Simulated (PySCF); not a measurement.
# C3H8FGeP: runs on many settings

Which settings matter for C3H8FGeP (`F[C@@H]1C[C@H]1[GeH2][PH2]`)?

The runs use PySCF 2.14.0, with density-fitted response routines of our own; the level of theory stands in each step. All values are computed, except where a source is named. Atoms count from 0, in the outputs and in this text.

### Step 1. The starting structure

14 atoms, charge 0, multiplicity 1; geometry from: GFN2-xTB.

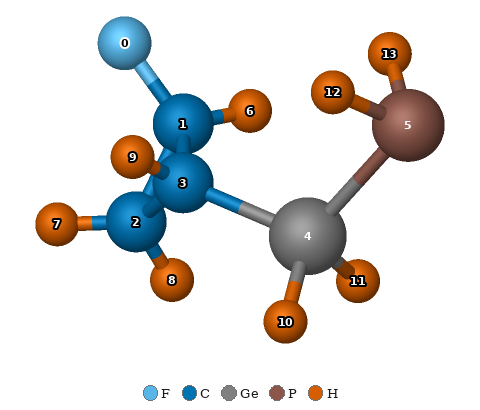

The starting geometry (fluorine blue, carbon blue, germanium grey, phosphorus brown, hydrogen orange), atoms numbered; sticks join atoms by distance.

### Step 2. Nuclear shieldings: PBE0/pcSseg-1

The job: settings as JSON, then the geometry in Å.

```
{"job": {"kind": "nmr", "xc": "PBE0", "basis": "pcSseg-1"}, "charge": 0, "multiplicity": 1}
F     -1.569058     2.097718    -0.520127
C     -1.176378     0.793390    -0.616192
C     -1.890499    -0.216607     0.206976
C     -0.478690     0.181454     0.551178
Ge     1.031135    -1.038700     0.218593
P      3.010206    -0.015053    -0.347966
H     -0.879762     0.573357    -1.636174
H     -2.684016     0.133892     0.849840
H     -2.067465    -1.187691    -0.230991
H     -0.380540     0.835153     1.409733
H      1.208189    -1.917037     1.434109
H      0.579352    -1.981640    -0.873449
H      2.926130     0.860363     0.728229
H      2.370717     0.880931    -1.195925
```

With the program's defaults for keys left out, this is: GIAO PBE0/pcSseg-1 NMR shielding, non-relativistic, gas phase.

Launch:

```
$ OMP_NUM_THREADS=1 python probes_run.py task.json out
```

This one command runs all jobs of the session in turn.

Log:

```text
coarse grid: 54448 points
cycle   1  E = -2636.3261194729  dE = -6.090e-03  |g| = 9.536e-01  |ddm| = 3.418e+00
cycle   2  E = -2636.2882312369  dE =  3.789e-02  |g| = 1.035e+00  |ddm| = 1.055e+00
cycle   3  E = -2636.4033421314  dE = -1.151e-01  |g| = 1.077e-01  |ddm| = 6.784e-01
cycle   4  E = -2636.4048920526  dE = -1.550e-03  |g| = 4.475e-02  |ddm| = 9.588e-02
cycle   5  E = -2636.4051682217  dE = -2.762e-04  |g| = 6.844e-03  |ddm| = 3.240e-02
cycle   6  E = -2636.4051778749  dE = -9.653e-06  |g| = 1.955e-03  |ddm| = 8.855e-03
final grid: 113168 points
cycle   7  E = -2636.4051092815  dE =  4.175e-07  |g| = 2.435e-03  |ddm| = 5.300e-03
cycle   8  E = -2636.4051080231  dE =  1.258e-06  |g| = 3.368e-03  |ddm| = 5.572e-03
cycle   9  E = -2636.4051108732  dE = -2.850e-06  |g| = 2.759e-04  |ddm| = 3.116e-03
cycle  10  E = -2636.4051108906  dE = -1.749e-08  |g| = 5.570e-05  |ddm| = 3.571e-04
cycle  11  E = -2636.4051108910  dE = -3.465e-10  |g| = 3.398e-06  |ddm| = 3.202e-05
converged SCF energy = -2636.4051108910

GIAO shielding tensors (ppm)
atom      isotropic    diamagn.    paramagn.     s11        s22        s33       span
  0 F      399.329     470.437     -71.108    341.162    395.801    461.023    119.862
  1 C      112.304     246.847    -134.543     53.103     84.103    199.705    146.602
  2 C      172.934     254.904     -81.971    148.122    162.026    208.653     60.531
  3 C      175.942     254.115     -78.173    145.809    167.250    214.767     68.958
  4 Ge    1461.497    2756.768   -1295.271   1303.628   1470.255   1610.607    306.980
  5 P      623.554     966.259    -342.705    580.215    617.269    673.178     92.964
  6 H       27.345      31.236      -3.891     22.163     28.694     31.179      9.016
  7 H       30.384      30.395      -0.011     24.705     26.929     39.517     14.812
  8 H       31.225      31.649      -0.425     24.755     29.278     39.642     14.887
  9 H       31.037      32.535      -1.497     24.173     29.118     39.821     15.648
 10 H       27.344      29.366      -2.023     20.095     22.636     39.300     19.205
 11 H       28.406      30.028      -1.623     21.217     24.539     39.462     18.245
 12 H       30.402      29.955       0.447     24.914     27.735     38.557     13.643
 13 H       30.280      30.256       0.024     24.191     28.590     38.060     13.870
```

Wall time 70 s (1 thread, shared host).

The references, computed at this level on geometries of the same kind, shield at (ppm): 1H TMS 31.72, 13C TMS 186.9, 19F CFCl3 170.9, 31P H3PO4 318.4, 73Ge GeMe4 1331. Their shielding less the atom's gives the shift. The references are single molecules in the gas phase, so shifts against H2O, NH3, PH3, H3PO4 or CFCl3 are not on the usual liquid scales and can be off by tens of ppm. Atoms listed in one row are averaged.

| atoms | environment | σ (ppm) | δ (ppm) |
| --- | --- | --- | --- |
| C1 | three-membered-ring carbon bearing a halogen | 112.3 | 74.6 |
| C2 | three-membered-ring carbon | 172.9 | 14.0 |
| C3 | three-membered-ring carbon | 175.9 | 11.0 |
| H10 | hydrogen on a germanium bonded to C, P | 27.34 | 4.37 |
| H6 | hydrogen on a three-membered-ring carbon bearing a halogen | 27.35 | 4.37 |
| H11 | hydrogen on a germanium bonded to C, P | 28.41 | 3.31 |
| H12, H13 | hydrogen on a phosphorus bonded to Ge | 30.34 | 1.38 |
| H7 | hydrogen on a three-membered-ring carbon | 30.38 | 1.33 |
| H9 | hydrogen on a three-membered-ring carbon | 31.04 | 0.68 |
| H8 | hydrogen on a three-membered-ring carbon | 31.22 | 0.49 |
| F0 | fluorine on an sp3 carbon | 399.3 | -228.4 |
| Ge4 | germanium bonded to C, P, 2 H | 1461 | -131 |
| P5 | phosphorus bonded to Ge, 2 H | 623.6 | -305.2 |

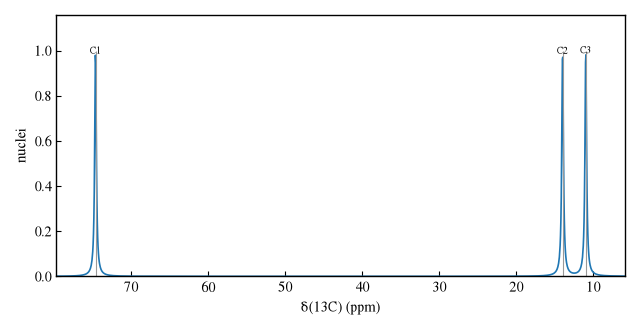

13C lines at the computed shifts, without couplings. Lines are broadened to a width of 0.25 ppm (Lorentzian).

Charges from the same density, by scheme (e):

| atoms | Mulliken | IAO | Hirshfeld | ESP fit |
| --- | --- | --- | --- | --- |
| F0 | -0.31 | -0.31 | -0.12 | -0.19 |
| C1 | 0.22 | 0.17 | 0.04 | 0.04 |
| C2 | -0.18 | -0.30 | -0.10 | -0.28 |
| C3 | -0.53 | -0.40 | -0.14 | -0.39 |
| Ge4 | 0.20 | 0.47 | 0.28 | 0.36 |
| P5 | -0.06 | -0.07 | -0.01 | -0.33 |

IAO charges:

F0 -0.31; C1 0.17; C2 -0.30; C3 -0.40; Ge4 0.47; P5 -0.07; H6 0.14; H7 0.17; H8 0.15; H9 0.17; H10 -0.08; H11 -0.09; H12 0.00; H13 0.00

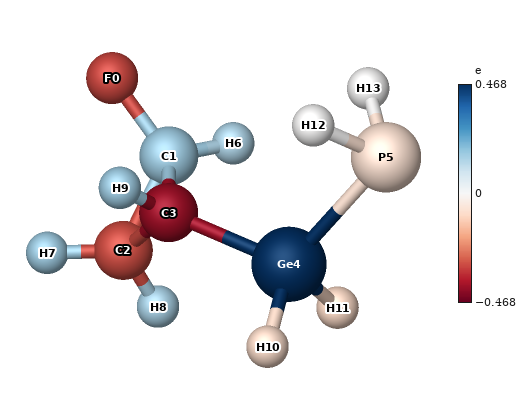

IAO charges, as colours on the atoms.

Mayer bond orders: F0–C1 0.91, C1–C2 0.97, C2–C3 0.91, C3–Ge4 0.83, Ge4–P5 1.05, C3–C1 0.92.

Ring of atoms C1, C2, C3: NICS(0) -39.3, NICS(1) -8.2, NICS(1)zz -19.3 ppm (means of both faces; NICS(1) differs between them: -10.2 and -6.3).

The two faces differ (NICS(1)zz -22.5 and -16.1 ppm).

In rings of three or four atoms NICS is ruled by the nearby σ bonds, so it says little on aromaticity.

### Step 3. Ultraviolet spectrum: PBE0/def2-SVPD

The job, as its differences from that of step 2:

```diff
@@ -1,2 +1,2 @@
-{"job": {"kind": "nmr", "xc": "PBE0", "basis": "pcSseg-1"}, "charge": 0, "multiplicity": 1}
+{"job": {"kind": "uv", "xc": "PBE0", "basis": "def2-SVPD", "nstates": 6, "ntriplets": 2}, "charge": 0, "multiplicity": 1}
 F     -1.569058     2.097718    -0.520127
```

With the program's defaults for keys left out, this is: TDDFT PBE0/def2-SVPD, vertical, gas phase, core orbitals frozen in the response.

Log:

```text
coarse grid: 54448 points
cycle   1  E = -2636.1023948451  dE =  1.815e-02  |g| = 5.565e-01  |ddm| = 4.899e+00
cycle   2  E = -2636.0768634214  dE =  2.553e-02  |g| = 6.992e-01  |ddm| = 1.354e+00
cycle   3  E = -2636.1519378391  dE = -7.507e-02  |g| = 6.082e-02  |ddm| = 7.624e-01
cycle   4  E = -2636.1524380766  dE = -5.002e-04  |g| = 2.896e-02  |ddm| = 8.820e-02
cycle   5  E = -2636.1525718360  dE = -1.338e-04  |g| = 5.257e-03  |ddm| = 3.507e-02
cycle   6  E = -2636.1525781212  dE = -6.285e-06  |g| = 1.747e-03  |ddm| = 1.224e-02
final grid: 113168 points
cycle   7  E = -2636.1524906804  dE =  4.555e-07  |g| = 2.290e-03  |ddm| = 1.085e-02
cycle   8  E = -2636.1524893130  dE =  1.367e-06  |g| = 3.226e-03  |ddm| = 9.041e-03
cycle   9  E = -2636.1524921447  dE = -2.832e-06  |g| = 2.247e-04  |ddm| = 5.235e-03
cycle  10  E = -2636.1524921570  dE = -1.227e-08  |g| = 3.568e-05  |ddm| = 3.539e-04
cycle  11  E = -2636.1524921572  dE = -1.983e-10  |g| = 6.015e-06  |ddm| = 3.873e-05
converged SCF energy = -2636.1524921572

Static polarisability (au): isotropic 93.099, principal 76.583 87.805 114.909

Singlet excitations
state   eV       nm        f      main configurations
  1   6.6471    186.5   0.03339   H->L 0.60, H->L+1 0.30
  2   6.7240    184.4   0.22162   H->L+1 0.58, H->L 0.29
  3   6.7308    184.2   0.01617   H->L+2 0.84
  4   7.1245    174.0   0.03864   H->L+3 0.67, H-1->L 0.21
  5   7.2287    171.5   0.10524   H-1->L 0.74, H->L+3 0.19
  6   7.4372    166.7   0.02251   H-1->L+1 0.83, H-1->L+3 0.09

Triplet excitations (Tamm-Dancoff, eV): 5.4970 5.8452
```

It took 91 s on 1 thread, shared host.

Frontier orbitals and where they lie:

| orbital | eV | atoms |
| --- | --- | --- |
| HOMO−3 | -9.31 | Ge4 25 %, H11 20 %, C3 18 % |
| HOMO−2 | -8.96 | P5 23 %, C2 18 %, C3 13 % |
| HOMO−1 | -8.13 | C1 22 %, C3 18 %, F0 17 % |
| HOMO | -7.53 | P5 50 %, Ge4 12 %, C3 10 % |
| LUMO | 0.07 | P5 36 %, Ge4 26 %, H10 8 % |
| LUMO+1 | 0.35 | Ge4 29 %, P5 27 %, H12 10 % |
| LUMO+2 | 0.56 | P5 49 %, H13 14 %, Ge4 13 % |

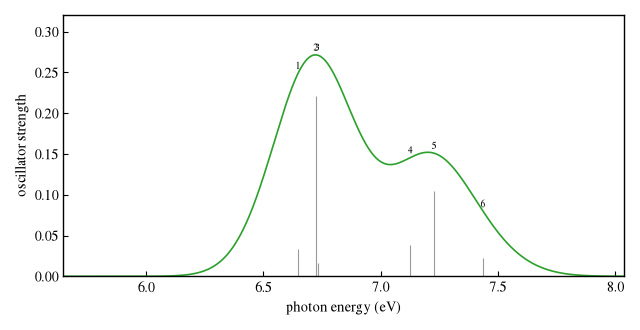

Absorption spectrum from the 6 singlet states computed; above the last one it falls off for lack of states. Lines are broadened to a width of 0.40 eV (Gaussian).

Ground-state properties from the same run:

| property | computed |
| --- | --- |
| dipole moment (D) | 1.01 |
| polarisability (Å³) | 13.80 |
| HOMO–LUMO gap (eV) | 7.60 |
| −ε(HOMO) (eV) | 7.53 |

### Step 4. Spin-spin couplings: wB97X-D/def2-SVP

The job, as its differences from that of step 3:

```diff
@@ -1,2 +1,2 @@
-{"job": {"kind": "uv", "xc": "PBE0", "basis": "def2-SVPD", "nstates": 6, "ntriplets": 2}, "charge": 0, "multiplicity": 1}
+{"job": {"kind": "j", "xc": "wB97X-D", "basis": "def2-SVP"}, "charge": 0, "multiplicity": 1}
 F     -1.569058     2.097718    -0.520127
```

With the program's defaults for keys left out, this is: wB97X-D/def2-SVP indirect spin-spin coupling, non-relativistic, gas phase.

Log:

```text
coarse grid: 54448 points
cycle   1  E = -2636.6850789754  dE =  1.409e-01  |g| = 6.105e-01  |ddm| = 3.694e+00
cycle   2  E = -2636.6932870291  dE = -8.208e-03  |g| = 6.401e-01  |ddm| = 1.092e+00
cycle   3  E = -2636.7522946041  dE = -5.901e-02  |g| = 4.559e-02  |ddm| = 5.346e-01
cycle   4  E = -2636.7526998942  dE = -4.053e-04  |g| = 2.738e-02  |ddm| = 6.388e-02
cycle   5  E = -2636.7528408018  dE = -1.409e-04  |g| = 5.134e-03  |ddm| = 2.871e-02
cycle   6  E = -2636.7528471685  dE = -6.367e-06  |g| = 1.021e-03  |ddm| = 7.661e-03
final grid: 113168 points
cycle   7  E = -2636.7523814098  dE = -1.924e-06  |g| = 9.302e-04  |ddm| = 4.681e-03
cycle   8  E = -2636.7523815191  dE = -1.093e-07  |g| = 7.833e-04  |ddm| = 1.663e-03
cycle   9  E = -2636.7523816157  dE = -9.663e-08  |g| = 9.483e-05  |ddm| = 5.952e-04
cycle  10  E = -2636.7523816192  dE = -3.507e-09  |g| = 5.650e-05  |ddm| = 2.535e-04
cycle  11  E = -2636.7523816201  dE = -8.831e-10  |g| = 1.213e-05  |ddm| = 9.213e-05
converged SCF energy = -2636.7523816201

Indirect spin-spin couplings (Hz)
  i      j    bonds     total        FC       PSO       DSO        SD
  0 F    1 C    1   -309.954  -348.282    23.348     1.007    13.973
  0 F    2 C    2     29.546    30.148     0.104    -0.096    -0.610
  0 F    3 C    2     24.037    24.806    -0.205     0.043    -0.608
  0 F    5 P    4      1.061     1.216     0.120    -0.156    -0.119
  0 F    6 H    2     79.156    72.785     9.567    -0.895    -2.301
  0 F    7 H    3     20.964    19.870     1.725     0.073    -0.704
  0 F    8 H    3      8.090     8.620     1.313    -1.738    -0.105
  0 F    9 H    3     27.542    26.138     1.747     0.481    -0.824
  0 F   10 H    4      4.637     5.783     0.478    -1.659     0.036
  0 F   11 H    4      0.228     0.658     0.539    -0.993     0.023
  0 F   12 H    5      0.165     0.047     0.128     0.033    -0.043
  0 F   13 H    5      0.578     0.049     0.136     0.516    -0.123
  1 C    2 C    1     54.549    55.579    -1.316     0.286         -
  1 C    3 C    1     44.202    45.152    -1.299     0.350         -
  1 C    5 P    3     -0.164    -0.006    -0.085    -0.023    -0.050
  1 C    6 H    1    234.182   233.409    -0.649     1.421         -
  1 C    7 H    2     -5.366    -5.344     0.099    -0.121         -
  1 C    8 H    2     -2.238    -2.378     0.198    -0.057         -
  1 C    9 H    2     -5.926    -6.037     0.070     0.041         -
  1 C   10 H    3      8.835     9.299     0.148    -0.613         -
  1 C   11 H    3      0.898     0.704     0.055     0.139         -
  2 C    3 C    1     36.968    37.040    -0.366     0.293         -
  2 C    5 P    3     -1.753    -1.212    -0.365    -0.140    -0.037
  2 C    6 H    2      0.333     0.353     0.176    -0.195         -
  2 C    7 H    1    201.446   200.044     0.401     1.000         -
  2 C    8 H    1    193.713   192.190     0.490     1.033         -
  2 C    9 H    2     -3.887    -4.153     0.345    -0.078         -
  2 C   10 H    3     -0.398    -0.202     0.041    -0.238         -
  2 C   11 H    3      1.783     1.620     0.019     0.144         -
  2 C   12 H    4     -0.272    -0.122     0.077    -0.228         -
  3 C    5 P    2     -6.054    -5.606    -0.543    -0.091     0.187
  3 C    6 H    2      1.521     1.365     0.178    -0.022         -
  3 C    7 H    2     -3.996    -4.315     0.385    -0.066         -
  3 C    8 H    2     -3.486    -3.870     0.411    -0.027         -
  3 C    9 H    1    199.439   197.442     0.504     1.493         -
  3 C   10 H    2      8.916     9.365    -0.041    -0.409         -
  3 C   11 H    2      6.700     7.068     0.002    -0.370         -
  3 C   12 H    3      2.462     2.395    -0.101     0.168         -
  3 C   13 H    3      2.834     2.745    -0.103     0.191         -
  5 P    7 H    4     -0.448    -0.123     0.141    -0.513     0.047
  5 P    8 H    4     -0.551    -0.037     0.054    -0.546    -0.023
  5 P    9 H    3     -0.549    -0.090    -0.020    -0.217    -0.221
  5 P   10 H    2     20.260    21.000     0.080    -0.804    -0.015
  5 P   11 H    2     20.913    21.593     0.111    -0.785    -0.005
  5 P   12 H    1    169.916   163.834     5.773     0.749    -0.440
  5 P   13 H    1    170.514   164.457     5.744     0.763    -0.450
  6 H    7 H    3      0.491     1.168     1.800    -2.478         -
  6 H    8 H    3      4.331     3.929     0.244     0.158         -
  6 H    9 H    3      1.339     1.879     1.771    -2.311         -
  6 H   10 H    4     -2.111     0.089     0.615    -2.815         -
  6 H   11 H    4      1.104     0.044    -0.597     1.658         -
  6 H   12 H    5     -0.197     0.053     0.121    -0.371         -
  6 H   13 H    5      1.059     0.046    -0.778     1.791         -
  7 H    8 H    2     -7.890    -7.544     2.208    -2.554         -
  7 H    9 H    3      9.295     8.768     0.148     0.379         -
  7 H   10 H    4     -0.459    -0.033     0.461    -0.887         -
  7 H   11 H    4     -0.408    -0.069     0.777    -1.116         -
  7 H   12 H    5     -0.348    -0.036     0.424    -0.736         -
  8 H    9 H    3      5.270     5.730     1.876    -2.335         -
  8 H   10 H    4      0.180     0.668     0.059    -0.547         -
  8 H   11 H    4      1.422    -0.007    -0.791     2.220         -
  8 H   12 H    5     -0.771    -0.014     0.459    -1.216         -
  8 H   13 H    5     -0.307     0.053     0.304    -0.664         -
  9 H   10 H    3     -0.212     0.202     0.158    -0.572         -
  9 H   11 H    3      3.162     5.623     1.048    -3.509         -
  9 H   12 H    4      0.685    -0.081    -0.517     1.284         -
 10 H   11 H    2     -0.475     2.427     0.584    -3.487         -
 10 H   12 H    3      0.013     0.592     0.127    -0.706         -
 10 H   13 H    3      4.605     7.677     0.681    -3.753         -
 11 H   12 H    3      5.010     8.114     0.674    -3.777         -
 11 H   13 H    3     -0.662     0.063     0.131    -0.856         -
 12 H   13 H    2     -8.195    -8.699     0.700    -0.195         -
```

Wall time 1.8 min (1 thread, shared host).

The basis is not made for couplings: without tight functions at the nuclei these values are rough.

A choice of the couplings up to four bonds, sorted by the number of bonds, with means over like pairs; isotopes 13C, 19F, 1H, 31P:

| pair | bonds | J (Hz) | Fermi contact (Hz) | dihedral (°) |
| --- | --- | --- | --- | --- |
| F0–C1 | 1 | -310.0 | -348.3 | – |
| C1–H6 | 1 | 234.2 | 233.4 | – |
| C2–H7 | 1 | 201.4 | 200.0 | – |
| C3–H9 | 1 | 199.4 | 197.4 | – |
| C2–H8 | 1 | 193.7 | 192.2 | – |
| P5–H12 | 1 | 170.2 | 164.1 | – |
| C1–C2 | 1 | 54.5 | 55.6 | – |
| C1–C3 | 1 | 44.2 | 45.2 | – |
| C2–C3 | 1 | 37.0 | 37.0 | – |
| F0–H6 | 2 | 79.2 | 72.8 | – |
| F0–C2 | 2 | 29.5 | 30.1 | – |
| F0–C3 | 2 | 24.0 | 24.8 | – |
| P5–H11 | 2 | 20.9 | 21.6 | – |
| P5–H10 | 2 | 20.3 | 21.0 | – |
| C3–H10 | 2 | 8.9 | 9.4 | – |
| H12–H13 | 2 | -8.2 | -8.7 | – |
| H7–H8 | 2 | -7.9 | -7.5 | – |
| C3–H11 | 2 | 6.7 | 7.1 | – |
| F0–H9 | 3 | 27.5 | 26.1 | 2 |
| F0–H7 | 3 | 21.0 | 19.9 | 0 |
| H7–H9 | 3 | 9.3 | 8.8 | -3 |
| C1–H10 | 3 | 8.8 | 9.3 | -158 |
| F0–H8 | 3 | 8.1 | 8.6 | 143 |
| H8–H9 | 3 | 5.3 | 5.7 | -148 |
| H6–H8 | 3 | 4.3 | 3.9 | 2 |
| H9–H11 | 3 | 3.2 | 5.6 | 171 |
| C3–H12 | 3 | 2.6 | 2.6 | 50 |
| F0–H10 | 4 | 4.6 | 5.8 | – |
| H6–H10 | 4 | -2.1 | 0.1 | – |
| H8–H11 | 4 | 1.4 | 0.0 | – |
| H6–H11 | 4 | 1.1 | 0.0 | – |
| F0–P5 | 4 | 1.1 | 1.2 | – |

The spin-dipole term was solved for some atoms only; pairs without it lack that part.

The response was solved for the nuclei of C, F, H, P alone, so couplings that need other nuclei can be missing.

Quadrupole couplings from the field gradients of the same density:

| atom | isotope | eQq/h (MHz) | η |
| --- | --- | --- | --- |
| Ge4 | 73Ge | -14.1 | 0.82 |

Joined with the shifts from before (PBE0/pcSseg-1, unscaled), the couplings predict the line list below for 400 MHz.

1H NMR δ 4.37 (m, 1H), 4.37 (m, 1H), 3.31 (m, 1H), 1.38 (dt, J = 170.2, 2.2 Hz, 2H), 1.33 (ddd, J = 21.0, 9.3, 7.9 Hz, 1H), 0.68 (m, 1H), 0.49 (m, 1H). The letters are first-order; like nuclei with unlike couplings give more lines.

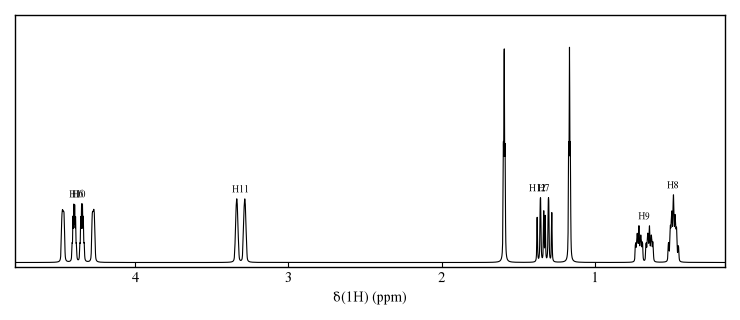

Simulated proton spectrum at 400 MHz, by exact diagonalisation of each spin system; lines 1.2 Hz wide, exchangeable protons uncoupled.

### Step 5. Ultraviolet spectrum: CAM-B3LYP/pcSseg-1 in acetonitrile

The job, as its differences from that of step 4:

```diff
@@ -1,2 +1,2 @@
-{"job": {"kind": "j", "xc": "wB97X-D", "basis": "def2-SVP"}, "charge": 0, "multiplicity": 1}
+{"job": {"kind": "uv", "xc": "CAM-B3LYP", "basis": "pcSseg-1", "solvent": "acetonitrile", "nstates": 3, "ntriplets": 5, "tda": false}, "charge": 0, "multiplicity": 1}
 F     -1.569058     2.097718    -0.520127
```

Method: TDDFT CAM-B3LYP/pcSseg-1, vertical, IEF-PCM acetonitrile (non-equilibrium linear response), core orbitals frozen in the response.

Log:

```text
coarse grid: 54448 points
cycle   1  E = -2636.9979400360  dE =  8.888e-02  |g| = 9.755e-01  |ddm| = 3.372e+00
cycle   2  E = -2636.9929575329  dE =  4.983e-03  |g| = 9.669e-01  |ddm| = 9.200e-01
cycle   3  E = -2637.0811746902  dE = -8.822e-02  |g| = 8.090e-02  |ddm| = 5.226e-01
cycle   4  E = -2637.0819209736  dE = -7.463e-04  |g| = 3.852e-02  |ddm| = 5.988e-02
cycle   5  E = -2637.0821249484  dE = -2.040e-04  |g| = 5.038e-03  |ddm| = 2.549e-02
cycle   6  E = -2637.0821313153  dE = -6.367e-06  |g| = 1.073e-03  |ddm| = 8.553e-03
final grid: 113168 points
cycle   7  E = -2637.0820844807  dE = -2.646e-07  |g| = 8.431e-04  |ddm| = 2.623e-03
cycle   8  E = -2637.0820845148  dE = -3.417e-08  |g| = 7.945e-04  |ddm| = 1.233e-03
cycle   9  E = -2637.0820846540  dE = -1.391e-07  |g| = 4.962e-05  |ddm| = 5.232e-04
cycle  10  E = -2637.0820846548  dE = -8.749e-10  |g| = 2.846e-05  |ddm| = 1.121e-04
converged SCF energy = -2637.0820846548

Static polarisability (au): isotropic 113.482, principal 98.038 105.550 136.856

Singlet excitations
state   eV       nm        f      main configurations
  1   7.1075    174.4   0.03289   H->L+1 0.83
  2   7.1622    173.1   0.52273   H->L 0.89
  3   7.5417    164.4   0.02355   H->L+2 0.88

Triplet excitations (Tamm-Dancoff, eV): 5.8119 6.2070 7.0655 7.3019 7.5174
```

Run time: 80 s. Hardware: 1 thread, shared host.

Key values: HOMO -8.61 eV, LUMO 1.64 eV; lowest singlet 7.11 eV.

[end of part 1 of 2]
